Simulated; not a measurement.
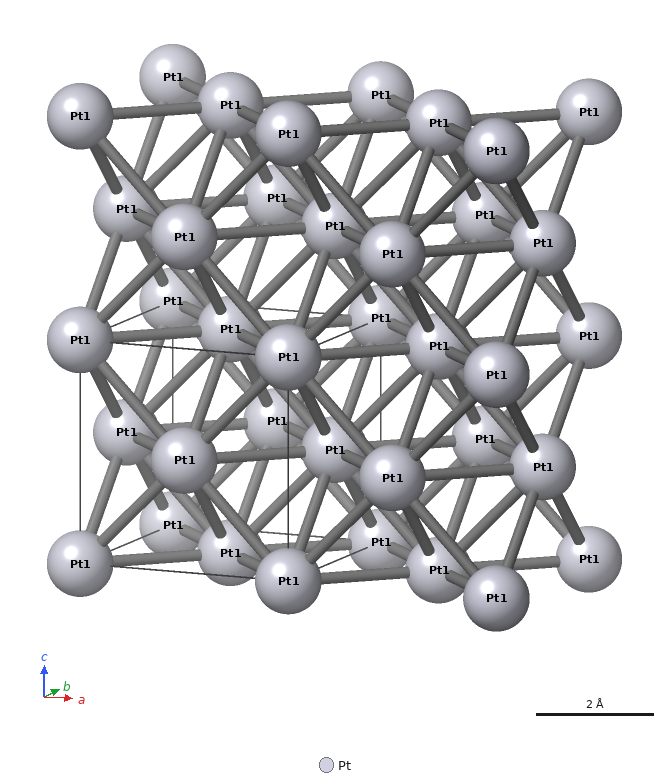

Fig. 1: The starting structure (ball-and-stick view of the cell 4 times as large as that of the calculation, set on its symmetry axes, repeated 2 × 1 × 2, seen slightly off an axis; atoms are numbered from 1 in the order of the input). Near neighbours in the crystal (not all of them lie inside the picture): Pt has 12 Pt at 2.77 Å.

# Run report: Pt, geometry relaxation (part 1 of 2)

The run: geometry relaxation of Pt (1 atom in the cell). Method and program: DFT, r2SCAN, plane waves, PAW, Ueff = 3 eV on Pt d, no spin polarisation.

The structure was built on a prototype by a generator; it need not be a known phase. Figures and captions count atoms from 1; the log counts them from 0 in places.

## The program's output
```
Pt: projections on atomic orbitals take those of the free atom [Kr 4d10 4f14] 5s2 5p6 5d9 6s1, of charge +0.00 (hamiltonian.pseudopotentials.projection_atoms); the dataset's partial waves leave at most 9.1e-5 of an orbital's norm unspanned inside its sphere
Engine: dft, x86_64-unknown-linux-gnu
Pseudopotentials: kind: paw
Pseudopotential: Pt, paw, valence charge 18, recommended cutoff 500 eV (meta_gga), Pt.paw
Functional definition: r2SCAN
  parameter k0 = 0.174
  parameter k1 = 0.065
  parameter a1 = 4.9479
  exchange = r2scan_x(k0 = k0, k1 = k1, a1 = a1)
  correlation = r2scan_c
Crystal: 1 atoms, lattice volume = 15.090 Å³
Basis set: ecut = 500 eV, 387 PW (Γ), exchange–correlation on 96×96×96 points (64 copies of the dense FFT grid, shifted against one another)
Bands: 13, of which v1, the nominal top of the filled ones, is band 9 counted from 1 (8 counted from 0)
Symmetry: 48 space group operations
Space group: Fm-3m (ITA 225), of the structure as read, at distance tolerance 2.5e-5 Å
k-points: 220 of 6859
Non-local potential: Pt, projectors of the file, l = 0: 3, l = 1: 2, l = 2: 2, l = 3: 1
PAW form: soft (Blöchl's): semilocal exchange-correlation on the pseudo side does not see the compensation charge
PAW frozen core: Pt, regenerated for the run's functional (the file was generated under x = pbe(κ = 0.804, μ = 0.2195149727645171), c = pbe(β = 0.06672455060314922))
PAW one-centre angular grid: Pt, 590 points (default); XC on 160 Gauss nodes
Initial density: superposition of atomic densities (chi_scale 0.1, normalization cell)
Initial wavefunctions: pseudopotential atomic-orbital guess
Functional: x = r2scan, c = r2scan; τ floored in thin density (d = 2e-4 eV/Å³)
SCF iter   1: F=—  HF=-12536.944874 eV  |F-HF|=—  |Δ(HF+E_count)|=         —  Δρ=6.88e-2  dr2=6.51e-1  dr2_τ=2.35e-2  ethr=3.10e-3  ⟨swp⟩=5.0  Hψ=15576  notcnv=0
preconditioner: auto → none  [metal: Δε(μ)=0.016 eV  Ē_g=14.657 eV  σ=0.100 eV  W_gap=0.04  n_scr=8 (ndim 8)  ℏωp=30.2 eV  f_vac=0.000  D(μ)=1.60/eV (n_scr^D=14)  sad-step TF]
SCF iter   2: F=—  HF=-12536.819182 eV  |F-HF|=—  |Δ(HF+E_count)|=   1.26e-1  Δρ=3.51e-2  dr2=1.46e-1  dr2_τ=1.49e-2  ethr=3.10e-3  ⟨swp⟩=2.0  Hψ=5389  notcnv=0
SCF iter   3: F=—  HF=-12536.836021 eV  |F-HF|=—  |Δ(HF+E_count)|=   1.68e-2  Δρ=7.01e-3  dr2=4.53e-3  dr2_τ=2.34e-4  ethr=8.10e-4  ⟨swp⟩=2.2  Hψ=4740  notcnv=0
SCF iter   4: F=—  HF=-12536.838224 eV  |F-HF|=—  |Δ(HF+E_count)|=   2.20e-3  Δρ=1.49e-3  dr2=3.16e-4  dr2_τ=2.40e-5  ethr=2.52e-5  ⟨swp⟩=2.0  Hψ=4008  notcnv=0
SCF iter   5: F=—  HF=-12536.838142 eV  |F-HF|=—  |Δ(HF+E_count)|=   8.25e-5  Δρ=1.46e-4  dr2=2.47e-6  dr2_τ=2.74e-7  ethr=1.76e-6  ⟨swp⟩=2.2  Hψ=4063  notcnv=0
SCF iter   6: F=—  HF=-12536.838127 eV  |F-HF|=—  |Δ(HF+E_count)|=   1.41e-5  Δρ=4.68e-5  dr2=3.13e-7  dr2_τ=2.43e-8  ethr=1.37e-8  ⟨swp⟩=2.8  Hψ=4656  notcnv=0
SCF iter   7: F=-12536.838127 eV  HF=-12536.838127 eV  |F-HF|=5.18e-10  |Δ(HF+E_count)|=   8.71e-8  Δρ=2.75e-6  dr2=1.06e-9  dr2_τ=1.08e-10  ethr=5.56e-10  ⟨swp⟩=7.5  Hψ=15158  notcnv=0
SCF 1 converged in 7 iterations: F = -12536.838127 eV  dr2 = 1.06e-9
  greatest PAW one-centre occupation: 1.000 electrons in one spin orbital (limit 2), on the Pt atom at site 0 (counted from 0), in its partial waves of l = 0
relax step   1: F+E_penalty+E_count = -12536.83812730 eV  Δ(F+E_penalty+E_count) = +0.000e0 eV  max|allowed force component| = 0.000e0 eV/Å  Δτ_max = 0.0000 Å  P = +4.171 GPa  Ω = 15.090 Å³  (7 SCF iters, dr2 threshold 1.00e-7 eV, accepted)
Crystal: 1 atoms, lattice volume = 15.718 Å³
Basis set: ecut = 500 eV, 411 PW (Γ), exchange–correlation on 96×96×96 points (64 copies of the dense FFT grid, shifted against one another)
Initial density: handed on by an earlier stage of this run
Initial wavefunctions: those handed on with the density
iter 1 solved again at ethr=2.13e-5 eV; its pass at ethr=3.10e-3 eV (dr2=3.83e-3 eV) is discarded
SCF iter   1: F=—  HF=-12536.771751 eV  |F-HF|=—  |Δ(HF+E_count)|=         —  Δρ=5.41e-3  dr2=4.53e-3  dr2_τ=6.09e-2  ethr=2.13e-5  ⟨swp⟩=1.0  Hψ=19729  notcnv=0
preconditioner: auto → none  [metal: Δε(μ)=0.012 eV  Ē_g=14.459 eV  σ=0.100 eV  W_gap=0.03  n_scr=8 (ndim 8)  ℏωp=29.6 eV  f_vac=0.000  D(μ)=1.60/eV (n_scr^D=14)]
SCF iter   2: F=—  HF=-12536.833213 eV  |F-HF|=—  |Δ(HF+E_count)|=   6.15e-2  Δρ=4.55e-3  dr2=2.91e-3  dr2_τ=6.99e-4  ethr=2.13e-5  ⟨swp⟩=2.0  Hψ=4573  notcnv=0
SCF iter   3: F=—  HF=-12536.832340 eV  |F-HF|=—  |Δ(HF+E_count)|=   8.73e-4  Δρ=1.81e-3  dr2=3.71e-4  dr2_τ=5.16e-5  ethr=1.62e-5  ⟨swp⟩=1.9  Hψ=4155  notcnv=0
SCF iter   4: F=—  HF=-12536.832299 eV  |F-HF|=—  |Δ(HF+E_count)|=   4.10e-5  Δρ=8.51e-4  dr2=1.19e-4  dr2_τ=8.67e-6  ethr=2.06e-6  ⟨swp⟩=2.0  Hψ=4557  notcnv=0
SCF iter   5: F=—  HF=-12536.832270 eV  |F-HF|=—  |Δ(HF+E_count)|=   2.93e-5  Δρ=4.31e-4  dr2=3.01e-5  dr2_τ=1.06e-6  ethr=6.60e-7  ⟨swp⟩=1.2  Hψ=3108  notcnv=0
SCF iter   6: F=—  HF=-12536.832269 eV  |F-HF|=—  |Δ(HF+E_count)|=   1.10e-6  Δρ=1.96e-4  dr2=6.24e-6  dr2_τ=3.10e-7  ethr=1.67e-7  ⟨swp⟩=1.7  Hψ=3572  notcnv=0
SCF iter   7: F=—  HF=-12536.832267 eV  |F-HF|=—  |Δ(HF+E_count)|=   1.49e-6  Δρ=8.53e-5  dr2=1.17e-6  dr2_τ=6.93e-8  ethr=3.47e-8  ⟨swp⟩=1.9  Hψ=3750  notcnv=0
SCF iter   8: F=-12536.832267 eV  HF=-12536.832267 eV  |F-HF|=2.90e-8  |Δ(HF+E_count)|=   3.36e-7  Δρ=1.61e-5  dr2=4.08e-8  dr2_τ=2.34e-9  ethr=5.56e-10  ⟨swp⟩=5.9  Hψ=16439  notcnv=0
SCF 2 converged in 8 iterations: F = -12536.832267 eV  dr2 = 4.08e-8
relax step   2: F+E_penalty+E_count = -12536.83226692 eV  Δ(F+E_penalty+E_count) = +5.860e-3 eV  max|allowed force component| = 0.000e0 eV/Å  Δτ_max = 0.0000 Å  P = -6.544 GPa  Ω = 15.718 Å³  energy of the carried Pulay correction = -2.776e-4 eV  (8 SCF iters, dr2 threshold 1.00e-7 eV, rejected (line search))
Crystal: 1 atoms, lattice volume = 15.328 Å³
iter 1 solved again at ethr=7.20e-6 eV; its pass at ethr=3.10e-3 eV (dr2=1.30e-3 eV) is discarded
SCF iter   1: F=—  HF=-12536.819464 eV  |F-HF|=—  |Δ(HF+E_count)|=         —  Δρ=2.79e-3  dr2=1.13e-3  dr2_τ=2.27e-2  ethr=7.20e-6  ⟨swp⟩=1.3  Hψ=19154  notcnv=0
preconditioner: auto → none  [metal: Δε(μ)=0.023 eV  Ē_g=14.805 eV  σ=0.100 eV  W_gap=0.06  n_scr=8 (ndim 8)  ℏωp=30.0 eV  f_vac=0.000  D(μ)=1.53/eV (n_scr^D=14)]
SCF iter   2: F=—  HF=-12536.841062 eV  |F-HF|=—  |Δ(HF+E_count)|=   2.16e-2  Δρ=2.05e-3  dr2=5.45e-4  dr2_τ=1.42e-4  ethr=6.26e-6  ⟨swp⟩=2.0  Hψ=4467  notcnv=0
SCF iter   3: F=—  HF=-12536.840900 eV  |F-HF|=—  |Δ(HF+E_count)|=   1.62e-4  Δρ=7.99e-4  dr2=5.90e-5  dr2_τ=9.42e-6  ethr=3.03e-6  ⟨swp⟩=2.5  Hψ=4173  notcnv=0
SCF iter   4: F=—  HF=-12536.840902 eV  |F-HF|=—  |Δ(HF+E_count)|=   1.91e-6  Δρ=3.44e-4  dr2=1.87e-5  dr2_τ=1.21e-6  ethr=3.28e-7  ⟨swp⟩=2.0  Hψ=4586  notcnv=0
SCF iter   5: F=—  HF=-12536.840893 eV  |F-HF|=—  |Δ(HF+E_count)|=   9.27e-6  Δρ=1.53e-4  dr2=3.71e-6  dr2_τ=1.25e-7  ethr=1.04e-7  ⟨swp⟩=2.0  Hψ=3922  notcnv=0
SCF iter   6: F=—  HF=-12536.840896 eV  |F-HF|=—  |Δ(HF+E_count)|=   3.09e-6  Δρ=5.90e-5  dr2=5.50e-7  dr2_τ=2.48e-8  ethr=2.06e-8  ⟨swp⟩=2.1  Hψ=3978  notcnv=0
SCF iter   7: F=—  HF=-12536.840895 eV  |F-HF|=—  |Δ(HF+E_count)|=   4.25e-7  Δρ=2.07e-5  dr2=6.71e-8  dr2_τ=3.56e-9  ethr=3.06e-9  ⟨swp⟩=2.4  Hψ=4105  notcnv=0
SCF iter   8: F=—  HF=-12536.840895 eV  |F-HF|=—  |Δ(HF+E_count)|=   1.84e-8  Δρ=4.66e-6  dr2=3.40e-9  dr2_τ=1.88e-10  ethr=3.73e-10  ⟨swp⟩=2.5  Hψ=4044  notcnv=0
SCF iter   9: F=—  HF=-12536.840895 eV  |F-HF|=—  |Δ(HF+E_count)|=  9.40e-10  Δρ=7.27e-7  dr2=8.15e-11  dr2_τ=4.77e-12  ethr=1.89e-11  ⟨swp⟩=2.2  Hψ=3960  notcnv=0
SCF iter  10: F=-12536.840895 eV  HF=-12536.840895 eV  |F-HF|=9.09e-12  |Δ(HF+E_count)|=  1.27e-11  Δρ=2.02e-8  dr2=1.23e-14  dr2_τ=6.41e-14  ethr=1.00e-12  ⟨swp⟩=3.7  Hψ=12758  notcnv=0
SCF 3 converged in 10 iterations: F = -12536.840895 eV  dr2 = 1.23e-14
relax step   3: F+E_penalty+E_count = -12536.84089518 eV  Δ(F+E_penalty+E_count) = -2.768e-3 eV  max|allowed force component| = 0.000e0 eV/Å  Δτ_max = 0.0000 Å  P = -0.235 GPa  Ω = 15.328 Å³  energy of the carried Pulay correction = -1.067e-4 eV  (10 SCF iters, accepted)
Crystal: 1 atoms, lattice volume = 15.316 Å³
iter 1 solved again at ethr=6.77e-9 eV; its pass at ethr=3.10e-3 eV (dr2=1.22e-6 eV) is discarded
SCF iter   1: F=—  HF=-12536.840886 eV  |F-HF|=—  |Δ(HF+E_count)|=         —  Δρ=9.90e-5  dr2=1.43e-6  dr2_τ=2.58e-5  ethr=6.77e-9  ⟨swp⟩=2.0  Hψ=18471  notcnv=0
preconditioner: auto → none  [metal: Δε(μ)=0.021 eV  Ē_g=14.790 eV  σ=0.100 eV  W_gap=0.05  n_scr=8 (ndim 8)  ℏωp=30.0 eV  f_vac=0.000  D(μ)=1.53/eV (n_scr^D=14)]
SCF iter   2: F=—  HF=-12536.840911 eV  |F-HF|=—  |Δ(HF+E_count)|=   2.52e-5  Δρ=7.73e-5  dr2=7.89e-7  dr2_τ=1.98e-7  ethr=6.77e-9  ⟨swp⟩=2.0  Hψ=4518  notcnv=0
SCF iter   3: F=-12536.840911 eV  HF=-12536.840911 eV  |F-HF|=5.19e-8  |Δ(HF+E_count)|=   2.37e-7  Δρ=3.06e-5  dr2=9.42e-8  dr2_τ=1.41e-8  ethr=5.56e-10  ⟨swp⟩=5.4  Hψ=16208  notcnv=0
SCF 4 converged in 3 iterations: F = -12536.840911 eV  dr2 = 9.42e-8
relax step   4: F+E_penalty+E_count = -12536.84091060 eV  Δ(F+E_penalty+E_count) = -1.542e-5 eV  max|allowed force component| = 0.000e0 eV/Å  Δτ_max = 0.0000 Å  P = -0.007 GPa  Ω = 15.316 Å³  energy of the carried Pulay correction = -1.010e-4 eV  (3 SCF iters, dr2 threshold 1.00e-7 eV, accepted)
Initial wavefunctions: pseudopotential atomic-orbital guess (no wavefunctions were taken with the density)
iter 1 solved again at ethr=4.87e-9 eV; its pass at ethr=3.10e-3 eV (dr2=8.76e-7 eV) is discarded
SCF iter   1: F=—  HF=-12536.841017 eV  |F-HF|=—  |Δ(HF+E_count)|=         —  Δρ=5.37e-5  dr2=1.11e-7  dr2_τ=4.57e-7  ethr=4.87e-9  ⟨swp⟩=3.1  Hψ=24229  notcnv=0
SCF iter   2: F=—  HF=-12536.841017 eV  |F-HF|=—  |Δ(HF+E_count)|=   3.12e-8  Δρ=2.32e-5  dr2=1.10e-8  dr2_τ=2.01e-8  ethr=6.15e-10  ⟨swp⟩=2.2  Hψ=4021  notcnv=0
SCF iter   3: F=—  HF=-12536.841017 eV  |F-HF|=—  |Δ(HF+E_count)|=   1.40e-8  Δρ=1.12e-5  dr2=2.42e-9  dr2_τ=3.63e-9  ethr=6.10e-11  ⟨swp⟩=2.1  Hψ=4704  notcnv=0
SCF iter   4: F=—  HF=-12536.841017 eV  |F-HF|=—  |Δ(HF+E_count)|=   4.51e-9  Δρ=5.45e-7  dr2=3.21e-11  dr2_τ=3.44e-12  ethr=1.34e-11  ⟨swp⟩=2.8  Hψ=5200  notcnv=0
SCF iter   5: F=-12536.841017 eV  HF=-12536.841017 eV  |F-HF|=9.09e-12  |Δ(HF+E_count)|=  1.82e-11  Δρ=1.05e-7  dr2=1.63e-12  dr2_τ=4.25e-13  ethr=1.00e-12  ⟨swp⟩=5.0  Hψ=11173  notcnv=0
SCF 5 converged in 5 iterations: F = -12536.841017 eV  dr2 = 1.63e-12
relax step   5: F+E_penalty+E_count = -12536.84101693 eV  Δ(F+E_penalty+E_count) = -1.063e-4 eV  max|allowed force component| = 0.000e0 eV/Å  Δτ_max = 0.0000 Å  P = -0.001 GPa  Ω = 15.316 Å³  stress off target by 1.39e-3 GPa  SCF on the basis re-selected at this cell (its energy is not comparable with the rows above)  (5 SCF iters)
```

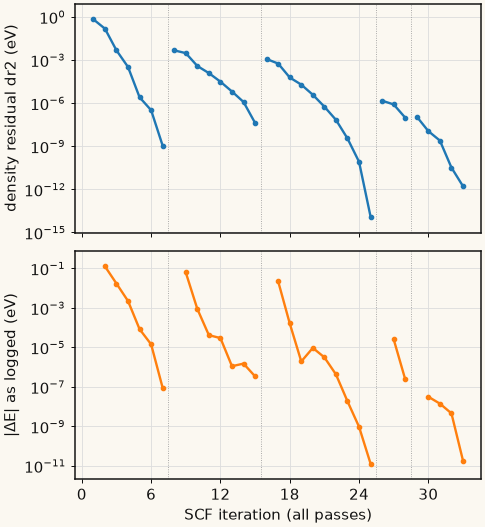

Fig. 2: Convergence of the self-consistent field: density residual dr2 and size of the energy change against the SCF iteration. The dotted lines part the SCF passes of the relaxation: geometry steps, rejected trials and re-solves on a re-selected basis. The 5 passes take 3 to 10 iterations each, 33 in all.

The run behind this took 15 s (wall time) on 2 threads of Intel Xeon Platinum 8488C (Sapphire Rapids), with a peak memory of 0.47 GiB. Launch command: `dft run input.yaml --threads 2 --pin off --max-ram 4096MiB --backend cpu --events-out ev --progress --plain --runs-dir out`. The host was shared, so the time is rough. The program was a development build.
